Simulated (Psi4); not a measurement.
**Frequency calculation, with input and output: CF2O**

- system: CF2O, SMILES O=C(F)F
- method: BP86/cc-pVTZ, RKS, dispersion D3(BJ) (Psi4 1.11)

The geometry was optimised with BP86/cc-pVTZ.

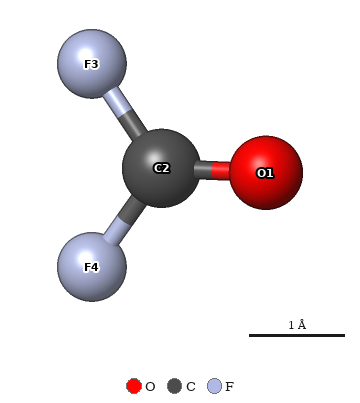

**Figure 1.** The structure (ball-and-stick view, seen at a tilt; atoms are numbered from 1 in the order of the input). Bond lengths as drawn: C–F 1.33 Å and C–O 1.18 Å.

Input (run.py)
```python
import numpy as np
from ase.calculators.psi4 import Psi4
from ase import Atoms
from ase.vibrations import Vibrations

a = Atoms(['O', 'C', 'F', 'F'], positions=[
    [-1.263585, -0.160051, 0.156502],
    [-0.098895, -0.012526, 0.012246],
    [0.859398, -0.839939, 0.431469],
    [0.497161, 1.011767, -0.599494],
])
calc = Psi4(atoms=a, method='bp86-d3(bj)', basis='cc-pVTZ', memory='1600MB', num_threads=1, charge=0, multiplicity=1, label='psi4-calc')
a.calc = calc

vib = Vibrations(a, delta=0.01)
vib.run()
vib.summary()
```

Machine: 1 thread of Intel Xeon @ 2.60GHz (Ice Lake), 24 GiB of memory available, shared host.

Command:
```bash
python run.py
```

The program's output
```
gradient() will perform analytic gradient computation.

   => Loading Basis Set <=

    Name: CC-PVTZ
    Role: ORBITAL
    Keyword: BASIS

   => BP86-D3(BJ): Empirical Dispersion <=

        s6 =       1.000000
        s8 =       3.282200
        a1 =       0.394600
        a2 =       4.851600

         ---------------------------------------------------------
                                   SCF
                              RKS Reference
                        1 Threads,   1525 MiB Core
         ---------------------------------------------------------

  ==> Geometry <==

    Molecular point group: c1
    Full point group: C1

    Geometry (in Angstrom), charge = 0, multiplicity = 1:

       Center              X                  Y                   Z               Mass
    ------------   -----------------  -----------------  -----------------  -----------------
         O           -1.329877870436    -0.168448167568     0.161836525710    15.994914619570
         C           -0.165187870436    -0.020923167568     0.017580525710    12.000000000000
         F            0.793105129564    -0.848336167568     0.436803525710    18.998403162730
         F            0.430868129564     1.003369832432    -0.584159474290    18.998403162730

  Running in c1 symmetry.

  Rotational constants: A =      0.38571  B =      0.38159  C =      0.19182 [cm^-1]
  Rotational constants: A =  11563.44158  B =  11439.84479  C =   5750.66426 [MHz]
  Nuclear repulsion =  118.331886028076696

  Charge       = 0
  Multiplicity = 1
  Electrons    = 32
  Nalpha       = 16
  Nbeta        = 16

  ==> Algorithm <==

  SCF Algorithm Type is DF.
  DIIS enabled.
  MOM disabled.
  Fractional occupation disabled.
  Guess Type is SAD.
  Energy threshold   = 1.00e-08
  Density threshold  = 1.00e-08
  Integral threshold = 1.00e-12

  ==> Primary Basis <==

  Basis Set: CC-PVTZ
    Blend: CC-PVTZ
    Number of shells: 40
    Number of basis functions: 120
    Number of Cartesian functions: 140
    Spherical Harmonics?: true
    Max angular momentum: 3

  ==> DFT Potential <==

   => LibXC <=

    Version 7.1.2

   => Composite Functional: BP86-D3BJ2B <=

    BP86 GGA Exchange-Correlation Functional

    Deriv               =              1
    GGA                 =           TRUE
    Meta                =          FALSE

    Exchange Hybrid     =          FALSE
    MP2 Hybrid          =          FALSE

   => Exchange Functionals <=

    1.0000     XC_GGA_X_B88

   => Correlation Functionals <=

    1.0000     XC_GGA_C_P86

   => LibXC Density Thresholds  <==

    XC_GGA_C_P86:  1.00E-15
    XC_GGA_X_B88:  1.00E-15

   => Molecular Quadrature <=

    Radial Scheme          =       TREUTLER
    Pruning Scheme         =           NONE
    Nuclear Scheme         =       TREUTLER

    Blocking Scheme        =         OCTREE
    BS radius alpha        =              1
    Pruning alpha          =              1
    Radial Points          =             75
    Spherical Points       =            302
    Total Points           =          87038
    Total Blocks           =            716
    Max Points             =            254
    Max Functions          =            120
    Weights Tolerance      =       1.00E-15

   => Loading Basis Set <=

    Name: (CC-PVTZ AUX)
    Role: JKFIT
    Keyword: DF_BASIS_SCF

  ==> Integral Setup <==

  DFHelper Memory: AOs need 0.038 GiB; user supplied 0.870 GiB.
  SCF_SUBTYPE=INCORE selected. In-core MEM_DF algorithm will be used.
  Using in-core AOs.

  ==> MemDFJK: Density-Fitted J/K Matrices <==

    J tasked:                   Yes
    K tasked:                    No
    wK tasked:                   No
    Memory [MiB]:               890
    Algorithm:                 Core
    Schwarz Cutoff:           1E-12
    Mask sparsity (%):       0.0000
    Fitting Condition:        1E-10

   => Auxiliary Basis Set <=

  Basis Set: (CC-PVTZ AUX)
    Blend: CC-PVTZ-JKFIT
    Number of shells: 100
    Number of basis functions: 316
    Number of Cartesian functions: 384
    Spherical Harmonics?: true
    Max angular momentum: 4

  Cached 100.0% of DFT collocation blocks in 0.248 [GiB].

  Minimum eigenvalue in the overlap matrix is 3.2910677665E-03.
  Reciprocal condition number of the overlap matrix is 7.0972946502E-04.
    Using symmetric orthogonalization.

  ==> Pre-Iterations <==

  SCF Guess: Superposition of Atomic Densities via on-the-fly atomic UHF (no occupation information).

   -------------------------
    Irrep   Nso     Nmo
   -------------------------
     A        120     120
   -------------------------
    Total     120     120
   -------------------------

  ==> Iterations <==

                           Total Energy        Delta E     RMS |[F,P]|

   @DF-RKS iter SAD:  -312.89703552817798   -3.12897e+02   0.00000e+00
   @DF-RKS iter   1:  -312.97228608775606   -7.52506e-02   6.14452e-03 DIIS/ADIIS
   @DF-RKS iter   2:  -312.01262041433637    9.59666e-01   1.39571e-02 DIIS/ADIIS
   @DF-RKS iter   3:  -313.10987592335312   -1.09726e+00   2.73361e-03 DIIS/ADIIS
   @DF-RKS iter   4:  -313.14336893438957   -3.34930e-02   9.20654e-04 DIIS/ADIIS
   @DF-RKS iter   5:  -313.14581714592123   -2.44821e-03   4.13788e-04 DIIS/ADIIS
   @DF-RKS iter   6:  -313.14666512500207   -8.47979e-04   4.78535e-05 DIIS
   @DF-RKS iter   7:  -313.14667858055731   -1.34556e-05   6.58818e-06 DIIS
   @DF-RKS iter   8:  -313.14667858763158   -7.07428e-09   6.54766e-06 DIIS
   @DF-RKS iter   9:  -313.14667876492831   -1.77297e-07   4.55423e-07 DIIS
   @DF-RKS iter  10:  -313.14667876575334   -8.25025e-10   5.37768e-08 DIIS
   @DF-RKS iter  11:  -313.14667876576544   -1.21076e-11   1.73031e-08 DIIS
   @DF-RKS iter  12:  -313.14667876576704   -1.59162e-12   1.10930e-09 DIIS
  Energy and wave function converged.

  ==> Post-Iterations <==

   Electrons on quadrature grid:
      Ntotal   =   31.9999926254 ; deviation = -7.375e-06

    Orbital Energies [Eh]
    ---------------------

    Doubly Occupied:

       1A    -24.358346     2A    -24.356798     3A    -18.824243
       4A    -10.151537     5A     -1.232635     6A     -1.166341
       7A     -1.026119     8A     -0.633809     9A     -0.566464
      10A     -0.518471    11A     -0.488069    12A     -0.424703
      13A     -0.422424    14A     -0.404026    15A     -0.363127
      16A     -0.314658

    Virtual:

      17A     -0.069029    18A      0.015007    19A      0.164212
      20A      0.194865    21A      0.237407    22A      0.240005
      23A      0.250993    24A      0.437623    25A      0.514697
      26A      0.563084    27A      0.577217    28A      0.583943
      29A      0.621737    30A      0.649079    31A      0.699699
      32A      0.727471    33A      0.739959    34A      0.790350
      35A      0.831165    36A      0.833811    37A      1.059349
      38A      1.119166    39A      1.302123    40A      1.445904
      41A      1.488417    42A      1.517539    43A      1.537722
      44A      1.637937    45A      1.690625    46A      1.760707
      47A      1.803162    48A      1.918941    49A      1.920638
      50A      2.014931    51A      2.059834    52A      2.147765
      53A      2.198859    54A      2.242550    55A      2.281989
      56A      2.397712    57A      2.404212    58A      2.474517
      59A      2.754543    60A      2.779393    61A      2.796173
      62A      3.016238    63A      3.046186    64A      3.057794
      65A      3.091934    66A      3.175534    67A      3.204448
      68A      3.237796    69A      3.280370    70A      3.485285
      71A      3.504455    72A      3.901659    73A      4.022441
      74A      4.293831    75A      4.492819    76A      4.527501
      77A      4.631561    78A      4.634869    79A      5.002394
      80A      5.019440    81A      5.263550    82A      5.398076
      83A      5.522597    84A      5.739616    85A      5.927438
      86A      5.935163    87A      6.122898    88A      6.131151
      89A      6.175161    90A      6.555470    91A      6.581743
      92A      6.657151    93A      6.663462    94A      6.666361
      95A      6.674256    96A      6.677655    97A      6.726673
      98A      6.827621    99A      6.835353   100A      6.850348
     101A      6.970211   102A      7.000661   103A      7.101100
     104A      7.171262   105A      7.220568   106A      7.909563
     107A      8.065129   108A      8.067181   109A      8.124173
     110A      8.133076   111A      8.139038   112A      8.546878
     113A      8.554183   114A      8.680992   115A      8.773079
     116A      8.860866   117A      9.428098   118A     11.001982
     119A     11.034375   120A     12.469718

    Final Occupation by Irrep:
              A
    DOCC [    16 ]
    NA   [    16 ]
    NB   [    16 ]

  @DF-RKS Final Energy:  -313.14667876576704

   => Energetics <=

    Nuclear Repulsion Energy =            118.3318860280766955
    One-Electron Energy =                -667.4875384585866414
    Two-Electron Energy =                 270.8960278482664989
    DFT Exchange-Correlation Energy =     -34.8850759561814954
    Empirical Dispersion Energy =          -0.0019782273421172
    VV10 Nonlocal Energy =                  0.0000000000000000
    Total Energy =                       -313.1466787657670352

Computation Completed

Properties will be evaluated at   0.000000,   0.000000,   0.000000 [a0]

Properties computed using the SCF density matrix

 Multipole Moments:

 ------------------------------------------------------------------------------------
     Multipole            Electronic (a.u.)      Nuclear  (a.u.)        Total (a.u.)
 ------------------------------------------------------------------------------------

 L = 1.  Multiply by 2.5417464519 to convert [e a0] to [Debye]
 Dipole X            :          1.5623176           -1.1610304            0.4012871
 Dipole Y            :          0.2038293           -0.1470611            0.0567683
 Dipole Z            :         -0.1946456            0.1397865           -0.0548591
 Magnitude           :                                                    0.4089786

 ------------------------------------------------------------------------------------

	total time  =          3 seconds =       0.05 minutes

         ------------------------------------------------------------
                                   SCF GRAD
         ------------------------------------------------------------

  ==> Geometry <==

    Molecular point group: c1
    Full point group: C1

    Geometry (in Angstrom), charge = 0, multiplicity = 1:

       Center              X                  Y                   Z               Mass
    ------------   -----------------  -----------------  -----------------  -----------------
         O           -1.329877870436    -0.168448167568     0.161836525710    15.994914619570
         C           -0.165187870436    -0.020923167568     0.017580525710    12.000000000000
         F            0.793105129564    -0.848336167568     0.436803525710    18.998403162730
         F            0.430868129564     1.003369832432    -0.584159474290    18.998403162730

  Nuclear repulsion =  118.331886028076696

  ==> Basis Set <==

  Basis Set: CC-PVTZ
    Blend: CC-PVTZ
    Number of shells: 40
    Number of basis functions: 120
    Number of Cartesian functions: 140
    Spherical Harmonics?: true
    Max angular momentum: 3

  ==> DFJKGrad: Density-Fitted SCF Gradients <==

    Gradient:                    1
    J tasked:                  Yes
    K tasked:                   No
    wK tasked:                  No
    Integrals threads:           1
    Memory [MiB]:             1144
    Schwarz Cutoff:          1E-12
    Fitting Condition:       1E-10

   => Auxiliary Basis Set <=

  Basis Set: (CC-PVTZ AUX)
    Blend: CC-PVTZ-JKFIT
    Number of shells: 100
    Number of basis functions: 316
    Number of Cartesian functions: 384
    Spherical Harmonics?: true
    Max angular momentum: 4

  ==> DFT Potential <==

   => LibXC <=

    Version 7.1.2

   => Composite Functional: BP86-D3BJ2B <=

    BP86 GGA Exchange-Correlation Functional

    Deriv               =              1
    GGA                 =           TRUE
    Meta                =          FALSE

    Exchange Hybrid     =          FALSE
    MP2 Hybrid          =          FALSE

   => Exchange Functionals <=

    1.0000     XC_GGA_X_B88

   => Correlation Functionals <=

    1.0000     XC_GGA_C_P86

   => LibXC Density Thresholds  <==

    XC_GGA_C_P86:  1.00E-15
    XC_GGA_X_B88:  1.00E-15

   => Molecular Quadrature <=

    Radial Scheme          =       TREUTLER
    Pruning Scheme         =           NONE
    Nuclear Scheme         =       TREUTLER

    Blocking Scheme        =         OCTREE
    BS radius alpha        =              1
    Pruning alpha          =              1
    Radial Points          =             75
    Spherical Points       =            302
    Total Points           =          87038
    Total Blocks           =            716
    Max Points             =            254
    Max Functions          =            120
    Weights Tolerance      =       1.00E-15

  -Total Gradient:
     Atom            X                  Y                   Z
    ------   -----------------  -----------------  -----------------
       1       -0.000310439421     0.000286498100     0.000316871988
       2        0.000754496194     0.001344157569    -0.001945946891
       3        0.000457501318     0.000431878124     0.000083296893
       4       -0.000782816126    -0.001878552263     0.001439694995

	total time  =          2 seconds =       0.03 minutes
```

Standard output
```
---------------------
  #    meV     cm^-1
---------------------
  0   12.5i    101.2i
  1    1.6i     13.2i
  2    1.6      12.6
  3    3.0      23.8
  4    3.3      26.4
  5    7.0      56.2
  6   69.0     556.7
  7   72.6     585.5
  8   92.3     744.3
  9  114.4     922.8
 10  144.3    1164.1
 11  235.9    1902.7
---------------------
Zero-point energy: 0.372 eV
```

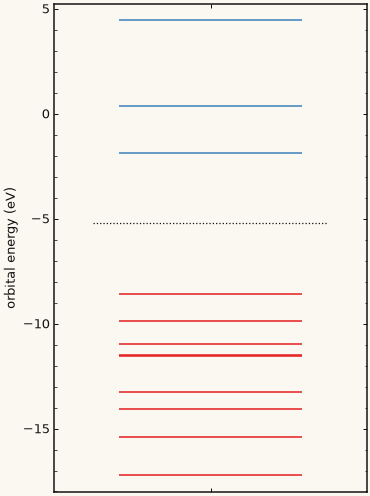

**Figure 2.** Orbital energies near the frontier; the dotted line parts filled from empty levels, and levels within 0.02 eV of each other stand side by side. Highest filled −8.57 eV, lowest empty −1.90 eV, 6.67 eV apart.

Results in brief

| quantity | value |
| --- | --- |
| outcome | converged |
| total energy | −313.146689 hartree |
| dispersion energy | −0.001978 hartree |
| basis functions | 120 |
| HOMO | −8.57 eV |
| LUMO | −1.90 eV |
| dipole moment | 1.03 D |
| wall time | 2.3 min |
| peak memory | 0.89 GiB |
